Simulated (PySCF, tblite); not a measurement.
# C₃H₄FNO: changes of charge, electronic excitations, EPR parameters, part 3 of 4

tblite 0.8.0 and PySCF 2.14.0. Atoms count from 0. Earlier steps stand in the parts before.

## 17. Relaxing the molecule with GFN2-xTB

This step treats C3H4FNO− (doublet), labelled `CO[CH]C#N.[F-]` (the label fixes atoms and charge, not where charge and spin sit).

Job settings and geometry (Å):

```
{"job": {"kind": "relax", "xc": "GFN2-xTB", "basis": "xTB"}, "charge": -1, "multiplicity": 2}
C     -1.489800    -0.287900     0.065400
O     -0.260400    -0.311800    -0.600700
C      0.783300     0.251900     0.110500
F      0.611400     1.641700     0.161600
C      2.032500    -0.041100    -0.573600
N      3.035700    -0.288400    -1.092500
H     -1.432500    -0.684200     1.083200
H     -1.886800     0.754800     0.118600
H     -2.174900    -0.914000    -0.523100
H      0.816400    -0.099900     1.161200
```

The program printed:

```text
step      E/eV     max force
  0    -550.08916    9.177
  1    -549.26836   17.783
  2    -550.82366    4.915
  3    -551.40041    7.381
  4    -551.94668    3.127
  5    -552.17399    1.429
  6    -552.22707    0.428
  7    -552.25118    0.371
  8    -552.26367    0.390
  9    -552.27695    0.342
 10    -552.28975    0.274
 11    -552.30130    0.252
 12    -552.30801    0.288
 13    -552.31175    0.247
 14    -552.31597    0.225
 15    -552.32282    0.165
 16    -552.32888    0.133
 17    -552.33267    0.138
 18    -552.33521    0.137
 19    -552.33712    0.154
 20    -552.33981    0.156
 21    -552.34379    0.158
 22    -552.34773    0.168
 23    -552.35031    0.126
 24    -552.35195    0.133
 25    -552.35338    0.123
 26    -552.35512    0.112
 27    -552.35731    0.144
 28    -552.35971    0.139
 29    -552.36224    0.145
 30    -552.36455    0.132
 31    -552.36638    0.101
 32    -552.36767    0.085
 33    -552.36831    0.056
 34    -552.36860    0.045
 35    -552.36883    0.045
 36    -552.36902    0.049
 37    -552.36922    0.038
 38    -552.36943    0.046
 39    -552.36972    0.060
 40    -552.37012    0.067
 41    -552.37065    0.071
 42    -552.37113    0.056
 43    -552.37139    0.037
 44    -552.37150    0.027
 45    -552.37157    0.019
 46    -552.37163    0.019
 47    -552.37167    0.012
 48    -552.37169    0.011
 49    -552.37170    0.011
 50    -552.37172    0.014
 51    -552.37175    0.018
 52    -552.37177    0.015
 53    -552.37179    0.014
 54    -552.37181    0.015
 55    -552.37182    0.012
 56    -552.37184    0.012
 57    -552.37185    0.010
 58    -552.37186    0.010
```

The steps of the relaxation: (not every step is listed) (the energy doesn't fall at every step)

| step | energy from step 0 (eV) | largest force (eV/Å) |
| --- | --- | --- |
| 0 | 0.0000 | 9.1775 |
| 1 | 0.8208 | 17.7834 |
| 2 | -0.7345 | 4.9147 |
| 3 | -1.3112 | 7.3808 |
| 4 | -1.8575 | 3.1273 |
| 5 | -2.0848 | 1.4289 |
| 6 | -2.1379 | 0.4280 |
| 7 | -2.1620 | 0.3708 |
| 8 | -2.1745 | 0.3898 |
| 12 | -2.2188 | 0.2879 |
| 16 | -2.2397 | 0.1333 |
| 20 | -2.2507 | 0.1556 |
| 24 | -2.2628 | 0.1334 |
| 28 | -2.2705 | 0.1394 |
| 32 | -2.2785 | 0.0849 |
| 36 | -2.2799 | 0.0485 |
| 40 | -2.2810 | 0.0668 |
| 44 | -2.2823 | 0.0272 |
| 48 | -2.2825 | 0.0110 |
| 52 | -2.2826 | 0.0151 |
| 53 | -2.2826 | 0.0142 |
| 54 | -2.2826 | 0.0146 |
| 55 | -2.2827 | 0.0118 |
| 56 | -2.2827 | 0.0122 |
| 57 | -2.2827 | 0.0102 |
| 58 | -2.2827 | 0.0097 |

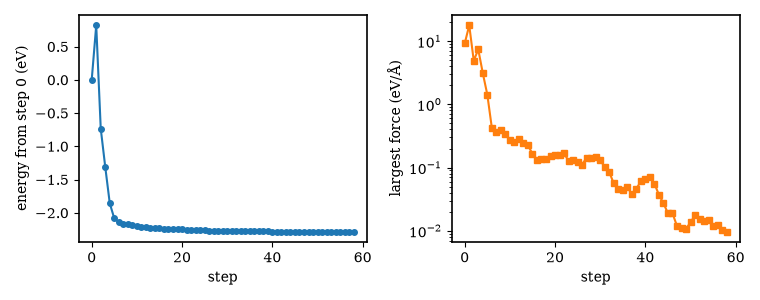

Energy and largest force along the relaxation.

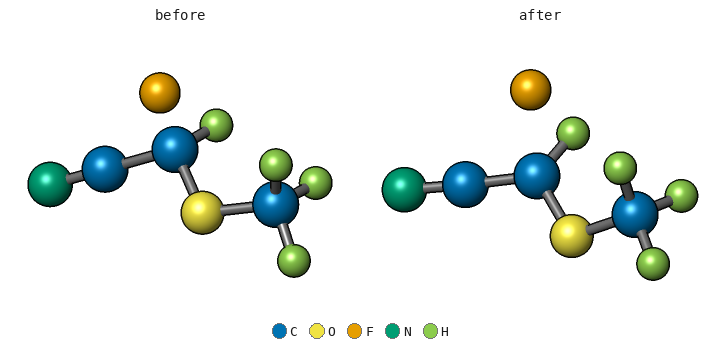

Before and after, at one scale.

Distances of close pairs at the start and the end, largest changes first:

| bond | before (Å) | after (Å) | change (Å) |
| --- | --- | --- | --- |
| C2–F3 | 1.401 | 2.241 | +0.840 |
| C2–C4 | 1.454 | 1.363 | -0.091 |
| C2–H9 | 1.109 | 1.083 | -0.026 |
| C0–H7 | 1.117 | 1.093 | -0.024 |
| C4–N5 | 1.156 | 1.169 | +0.013 |
| C0–H6 | 1.094 | 1.101 | +0.008 |
| C0–H8 | 1.099 | 1.092 | -0.007 |
| O1–C2 | 1.383 | 1.387 | +0.004 |

The next job starts from the end point, and lists it.

## 18. Harmonic vibrations with GFN2-xTB

Job settings and geometry (Å):

```
{"job": {"kind": "ir", "xc": "GFN2-xTB", "basis": "xTB"}, "charge": -1, "multiplicity": 2}
C     -1.462854    -0.292614     0.070764
O     -0.260830    -0.687776    -0.529478
C      0.856483    -0.117949     0.061835
F      0.246285     2.031784     0.230497
C      2.046978    -0.142717    -0.601098
N      3.089284    -0.147233    -1.130008
H     -1.554594    -0.706888     1.087203
H     -1.508562     0.797508     0.130603
H     -2.274459    -0.675724    -0.551136
H      0.857261    -0.037358     1.141337
```

The program printed:

```text
mode    cm-1     km/mol
  1      99.1      1.44
  2     121.8      8.92
  3     177.0      3.78
  4     181.8      9.13
  5     199.1     12.53
  6     284.9     35.00
  7     395.7     20.09
  8     438.3      2.08
  9     550.9     10.10
 10     646.9     19.92
 11     964.0     50.82
 12    1076.6     64.09
 13    1134.2      4.96
 14    1149.3     21.57
 15    1195.7     61.12
 16    1338.8     71.80
 17    1394.2     11.82
 18    1464.4      7.90
 19    1485.0      3.46
 20    2242.4    379.17
 21    2848.8    112.72
 22    2961.5     25.71
 23    2977.3     63.27
 24    3018.2     52.48
ZPE 169.548  H(298)-E 191.774  G(298)-E 85.161 kJ/mol  S 357.58 J/(mol K)
```

Hardware: 1 thread of Arm Neoverse V1, shared host.

Which atoms move in the most intense modes:

| cm⁻¹ | km/mol | atoms |
| --- | --- | --- |
| 964 | 50.8 | C2 39 %, O1 17 %, H8 16 %, C0 11 % |
| 1077 | 64.1 | O1 38 %, C0 32 %, C2 11 % |
| 1196 | 61.1 | O1 26 %, H9 21 %, H8 15 %, C2 11 % |
| 1339 | 71.8 | C2 55 %, H9 22 % |
| 2242 | 379.2 | C4 63 %, N5 34 % |
| 2849 | 112.7 | H6 93 % |
| 2977 | 63.3 | H8 87 % |
| 3018 | 52.5 | H9 93 % |

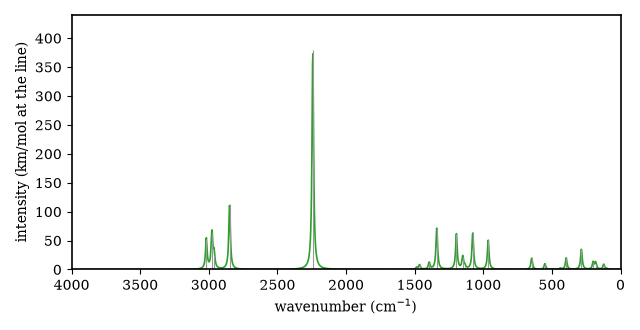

The infrared spectrum from these modes, unscaled. Lines are broadened to a width of 14 cm⁻¹ (Lorentzian).

## 19. Optimising the geometry at PBE0-D3(BJ)/ma-def2-SVP

This step treats C3H4FNO− (doublet), labelled `CO[CH]C#N.[F-]` (the label fixes atoms and charge, not where charge and spin sit).

Job settings and geometry (Å):

```
{"job": {"xc": "PBE0", "basis": "ma-def2-SVP", "d3": "d3bj", "grid": 1, "kind": "geom"}, "charge": -1, "multiplicity": 2}
C     -1.506003    -0.281820     0.070710
O     -0.249663    -0.320499    -0.577671
C      0.765829     0.259549     0.107316
F      0.613934     1.627085     0.182238
C      2.035700    -0.037296    -0.584963
N      3.046743    -0.286629    -1.083771
H     -1.432936    -0.690044     1.094158
H     -1.898280     0.745778     0.113560
H     -2.183877    -0.907182    -0.521859
H      0.825780    -0.097217     1.155856
```

The program printed:

```text
step   0  E = -345.84613294  max force = 0.024998
step   1  E = -345.84481244  max force = 0.033709
step   2  E = -345.84859798  max force = 0.021789
step   3  E = -345.85213672  max force = 0.017279
step   4  E = -345.85714442  max force = 0.027022
step   5  E = -345.85330384  max force = 0.131970
step   6  E = -345.86737744  max force = 0.032413
step   7  E = -345.87296946  max force = 0.015238
step   8  E = -345.87478364  max force = 0.021478
step   9  E = -345.87505915  max force = 0.042777
step  10  E = -345.87806655  max force = 0.025639
step  11  E = -345.87971782  max force = 0.016898
step  12  E = -345.88101723  max force = 0.036433
step  13  E = -345.88403236  max force = 0.013765
step  14  E = -345.88757190  max force = 0.015828
step  15  E = -345.89120201  max force = 0.015835
step  16  E = -345.89035909  max force = 0.047386
step  17  E = -345.89519663  max force = 0.019216
step  18  E = -345.89591974  max force = 0.012965
step  19  E = -345.89694833  max force = 0.008283
step  20  E = -345.89731304  max force = 0.012772
step  21  E = -345.89800571  max force = 0.005676
step  22  E = -345.89816486  max force = 0.003407
step  23  E = -345.89833254  max force = 0.002733
step  24  E = -345.89836465  max force = 0.001840
step  25  E = -345.89842584  max force = 0.001857
step  26  E = -345.89850569  max force = 0.001300
step  27  E = -345.89855871  max force = 0.002124
step  28  E = -345.89857251  max force = 0.000572
step  29  E = -345.89857862  max force = 0.000294
optimisation converged
```

Wall time 3.9 min (1 thread of Arm Neoverse V1, shared host); peak memory 0.54 GiB.

Along the way: (the energy doesn't fall at every step)

| step | energy from step 0 (eV) | largest force component (eV/Å) |
| --- | --- | --- |
| 0 | 0.0000 | 1.2854 |
| 1 | 0.0359 | 1.7334 |
| 2 | -0.0671 | 1.1204 |
| 3 | -0.1634 | 0.8885 |
| 4 | -0.2996 | 1.3895 |
| 5 | -0.1951 | 6.7862 |
| 6 | -0.5781 | 1.6667 |
| 7 | -0.7303 | 0.7836 |
| 8 | -0.7796 | 1.1044 |
| 9 | -0.7871 | 2.1997 |
| 10 | -0.8690 | 1.3184 |
| 11 | -0.9139 | 0.8689 |
| 12 | -0.9492 | 1.8735 |
| 13 | -1.0313 | 0.7078 |
| 14 | -1.1276 | 0.8139 |
| 15 | -1.2264 | 0.8143 |
| 16 | -1.2035 | 2.4367 |
| 17 | -1.3351 | 0.9881 |
| 18 | -1.3548 | 0.6667 |
| 19 | -1.3828 | 0.4259 |
| 20 | -1.3927 | 0.6568 |
| 21 | -1.4115 | 0.2919 |
| 22 | -1.4159 | 0.1752 |
| 23 | -1.4204 | 0.1405 |
| 24 | -1.4213 | 0.0946 |
| 25 | -1.4230 | 0.0955 |
| 26 | -1.4251 | 0.0668 |
| 27 | -1.4266 | 0.1092 |
| 28 | -1.4270 | 0.0294 |
| 29 | -1.4271 | 0.0151 |

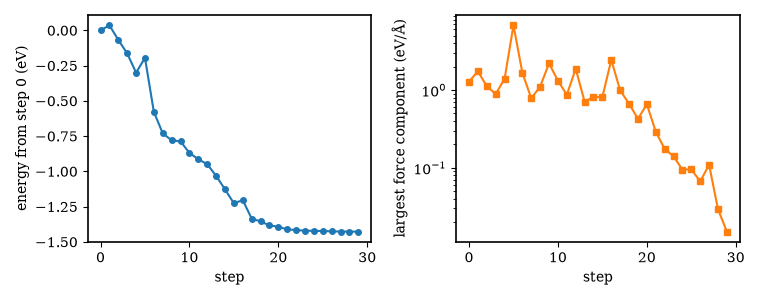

Energy and largest force along the relaxation.

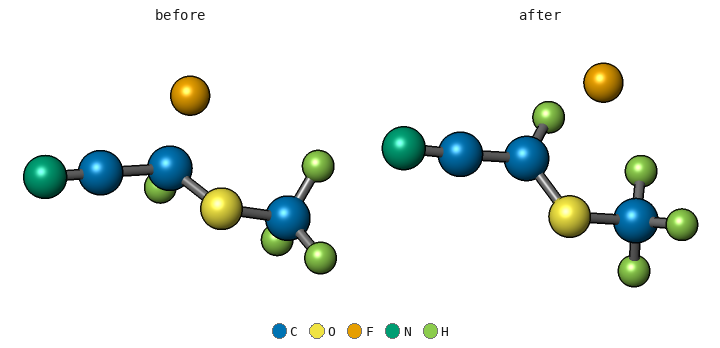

The geometry before (left) and after (right).

Distances of close pairs at the start and the end, largest changes first:

| bond | before (Å) | after (Å) | change (Å) |
| --- | --- | --- | --- |
| C2–F3 | 1.378 | 2.670 | +1.292 |
| C2–C4 | 1.476 | 1.392 | -0.085 |
| C2–H9 | 1.109 | 1.150 | +0.041 |
| C4–N5 | 1.155 | 1.177 | +0.022 |
| C0–H7 | 1.101 | 1.112 | +0.012 |
| C0–O1 | 1.414 | 1.423 | +0.008 |
| O1–C2 | 1.355 | 1.348 | -0.007 |
| C0–H8 | 1.096 | 1.102 | +0.006 |

The next job starts from the end point, and lists it.

| at the end point | value |
| --- | --- |
| rotational constants (GHz, main isotopes) | 4.900, 1.933, 1.399 |
| ⟨S²⟩ | 0.763 |

## 20. Single point (C₃H₄FNO): B3LYP-D3(BJ)/ma-def2-TZVP

Geometry: PBE0-D3(BJ)/ma-def2-SVP, that of another charge or spin state.

Job settings and geometry (Å):

```
{"job": {"kind": "sp", "xc": "B3LYP", "basis": "ma-def2-TZVP", "d3": "d3bj", "grid": 2}, "charge": 0, "multiplicity": 1}
C     -1.312994    -0.595033     0.126913
O     -0.075277    -0.729668    -0.561726
C      0.859589     0.188451    -0.243696
F     -0.386087     1.804565     1.477593
C      2.095748     0.056407    -0.869177
N      3.159155    -0.011119    -1.368518
H     -1.465098    -1.498004     0.742393
H     -1.293763     0.317116     0.763323
H     -2.116699    -0.538991    -0.625065
H      0.546995     1.005509     0.503213
```

The program printed:

```text
coarse grid: 8976 points
cycle   1  E = -346.3284004082  dE =  6.649e-01  |g| = 1.053e+00  |ddm| = 2.688e+00
cycle   2  E = -337.0533809629  dE =  9.275e+00  |g| = 4.911e+00  |ddm| = 8.224e+00
cycle   3  E = -346.3122131398  dE = -9.259e+00  |g| = 1.045e+00  |ddm| = 7.893e+00
cycle   4  E = -346.4544726323  dE = -1.423e-01  |g| = 7.400e-01  |ddm| = 1.426e+00
cycle   5  E = -346.5544165129  dE = -9.994e-02  |g| = 1.360e-01  |ddm| = 4.780e-01
cycle   6  E = -346.5555545976  dE = -1.138e-03  |g| = 1.146e-01  |ddm| = 1.730e-01
cycle   7  E = -346.5581474843  dE = -2.593e-03  |g| = 2.839e-02  |ddm| = 9.629e-02
cycle   8  E = -346.5583358923  dE = -1.884e-04  |g| = 7.147e-03  |ddm| = 3.808e-02
cycle   9  E = -346.5583454712  dE = -9.579e-06  |g| = 3.765e-03  |ddm| = 9.172e-03
cycle  10  E = -346.5583480664  dE = -2.595e-06  |g| = 1.155e-03  |ddm| = 6.978e-03
final grid: 88920 points
cycle  11  E = -346.5552543073  dE = -5.600e-05  |g| = 6.137e-03  |ddm| = 2.564e-01
cycle  12  E = -346.5552319439  dE =  2.236e-05  |g| = 1.261e-02  |ddm| = 1.550e-02
cycle  13  E = -346.5552594887  dE = -2.754e-05  |g| = 2.700e-03  |ddm| = 1.493e-02
cycle  14  E = -346.5552608567  dE = -1.368e-06  |g| = 1.005e-03  |ddm| = 3.760e-03
cycle  15  E = -346.5552610128  dE = -1.561e-07  |g| = 3.823e-04  |ddm| = 1.807e-03
cycle  16  E = -346.5552610411  dE = -2.826e-08  |g| = 1.328e-04  |ddm| = 4.761e-04
cycle  17  E = -346.5552610440  dE = -2.878e-09  |g| = 5.994e-05  |ddm| = 1.493e-04
converged SCF energy = -346.5552610440
```

Wall time 10 s (1 thread of Arm Neoverse V1, shared host); peak memory 0.71 GiB.

## 21. Single point (C3H4FNO− (doublet), CO[CH]C#N.[F-]): B3LYP-D3(BJ)/ma-def2-TZVP

Geometry: PBE0-D3(BJ)/ma-def2-SVP.

Settings changed since step 20:

```diff
@@ -1,2 +1,2 @@
-{"job": {"kind": "sp", "xc": "B3LYP", "basis": "ma-def2-TZVP", "d3": "d3bj", "grid": 2}, "charge": 0, "multiplicity": 1}
+{"job": {"kind": "sp", "xc": "B3LYP", "basis": "ma-def2-TZVP", "d3": "d3bj", "grid": 2}, "charge": -1, "multiplicity": 2}
 C     -1.312994    -0.595033     0.126913
```

The program printed:

```text
final grid: 88920 points
cycle   1  E = -346.6221250049  dE =  1.267e-02  |g| = 3.470e-01  |ddm| = 1.247e+00
cycle   2  E = -346.5196135140  dE =  1.025e-01  |g| = 6.016e-01  |ddm| = 1.105e+00
cycle   3  E = -346.6683547853  dE = -1.487e-01  |g| = 1.866e-01  |ddm| = 5.856e-01
cycle   4  E = -346.6823048578  dE = -1.395e-02  |g| = 3.017e-02  |ddm| = 1.829e-01
cycle   5  E = -346.6826076378  dE = -3.028e-04  |g| = 1.944e-02  |ddm| = 4.043e-02
cycle   6  E = -346.6827491577  dE = -1.415e-04  |g| = 4.996e-03  |ddm| = 1.924e-02
cycle   7  E = -346.6827620471  dE = -1.289e-05  |g| = 1.994e-03  |ddm| = 9.678e-03
cycle   8  E = -346.6827658310  dE = -3.784e-06  |g| = 1.673e-03  |ddm| = 5.525e-03
cycle   9  E = -346.6827672221  dE = -1.391e-06  |g| = 3.757e-04  |ddm| = 2.268e-03
cycle  10  E = -346.6827675206  dE = -2.985e-07  |g| = 2.017e-04  |ddm| = 1.350e-03
cycle  11  E = -346.6827675932  dE = -7.252e-08  |g| = 1.273e-04  |ddm| = 5.389e-04
cycle  12  E = -346.6827676126  dE = -1.942e-08  |g| = 6.852e-05  |ddm| = 2.939e-04
cycle  13  E = -346.6827676107  dE =  1.856e-09  |g| = 1.103e-04  |ddm| = 1.732e-04
cycle  14  E = -346.6827676165  dE = -5.749e-09  |g| = 1.561e-05  |ddm| = 1.109e-04
converged SCF energy = -346.6827676165
```

Wall time 22 s (1 thread of Arm Neoverse V1, shared host); peak memory 0.71 GiB.

## 22. Single point (C3H4FNO− (doublet), CO[CH]C#N.[F-]): B3LYP-D3(BJ)/ma-def2-TZVP in dichloromethane

Geometry: PBE0-D3(BJ)/ma-def2-SVP.

Settings changed since step 21:

```diff
@@ -1,2 +1,2 @@
-{"job": {"kind": "sp", "xc": "B3LYP", "basis": "ma-def2-TZVP", "d3": "d3bj", "grid": 2}, "charge": -1, "multiplicity": 2}
+{"job": {"kind": "sp", "xc": "B3LYP", "basis": "ma-def2-TZVP", "d3": "d3bj", "grid": 2, "solvent": "dichloromethane"}, "charge": -1, "multiplicity": 2}
 C     -1.312994    -0.595033     0.126913
```

The program printed:

```text
final grid: 88920 points
cycle   1  E = -346.7688569446  dE = -2.148e-03  |g| = 3.491e-02  |ddm| = 8.473e-01
cycle   2  E = -346.7675599110  dE =  1.297e-03  |g| = 7.320e-02  |ddm| = 1.367e-01
cycle   3  E = -346.7693351073  dE = -1.775e-03  |g| = 5.420e-03  |ddm| = 5.803e-02
cycle   4  E = -346.7693416823  dE = -6.575e-06  |g| = 4.343e-03  |ddm| = 9.535e-03
cycle   5  E = -346.7693497745  dE = -8.092e-06  |g| = 9.483e-04  |ddm| = 4.356e-03
cycle   6  E = -346.7693502129  dE = -4.384e-07  |g| = 4.430e-04  |ddm| = 2.089e-03
cycle   7  E = -346.7693503399  dE = -1.271e-07  |g| = 1.829e-04  |ddm| = 6.130e-04
cycle   8  E = -346.7693503651  dE = -2.519e-08  |g| = 1.037e-04  |ddm| = 2.848e-04
cycle   9  E = -346.7693503714  dE = -6.273e-09  |g| = 4.647e-05  |ddm| = 1.317e-04
converged SCF energy = -346.7693503714
```

Wall time 15 s (1 thread of Arm Neoverse V1, shared host); peak memory 0.74 GiB.

## 23. Single point (C₃H₄FNO− (doublet), CO[CH]C#N.[F-]): B3LYP-D3(BJ)/ma-def2-TZVP in tetrahydrofuran

Geometry: PBE0-D3(BJ)/ma-def2-SVP.

Settings changed since step 22:

```diff
@@ -1,2 +1,2 @@
-{"job": {"kind": "sp", "xc": "B3LYP", "basis": "ma-def2-TZVP", "d3": "d3bj", "grid": 2, "solvent": "dichloromethane"}, "charge": -1, "multiplicity": 2}
+{"job": {"kind": "sp", "xc": "B3LYP", "basis": "ma-def2-TZVP", "d3": "d3bj", "grid": 2, "solvent": "tetrahydrofuran"}, "charge": -1, "multiplicity": 2}
 C     -1.312994    -0.595033     0.126913
```

The program printed:

```text
final grid: 88920 points
cycle   1  E = -346.7664852927  dE = -2.008e-03  |g| = 3.399e-02  |ddm| = 8.313e-01
cycle   2  E = -346.7652541843  dE =  1.231e-03  |g| = 7.133e-02  |ddm| = 1.306e-01
cycle   3  E = -346.7669380291  dE = -1.684e-03  |g| = 5.313e-03  |ddm| = 5.627e-02
cycle   4  E = -346.7669444080  dE = -6.379e-06  |g| = 4.239e-03  |ddm| = 9.276e-03
cycle   5  E = -346.7669521126  dE = -7.705e-06  |g| = 9.181e-04  |ddm| = 4.190e-03
cycle   6  E = -346.7669525177  dE = -4.051e-07  |g| = 4.250e-04  |ddm| = 1.990e-03
cycle   7  E = -346.7669526347  dE = -1.170e-07  |g| = 1.769e-04  |ddm| = 5.866e-04
cycle   8  E = -346.7669526579  dE = -2.329e-08  |g| = 9.962e-05  |ddm| = 2.729e-04
cycle   9  E = -346.7669526638  dE = -5.815e-09  |g| = 4.483e-05  |ddm| = 1.268e-04
converged SCF energy = -346.7669526638
```

It took 15 s on 1 thread of Arm Neoverse V1, shared host; peak memory 0.74 GiB.

(Part 3 of 4 ends here.)
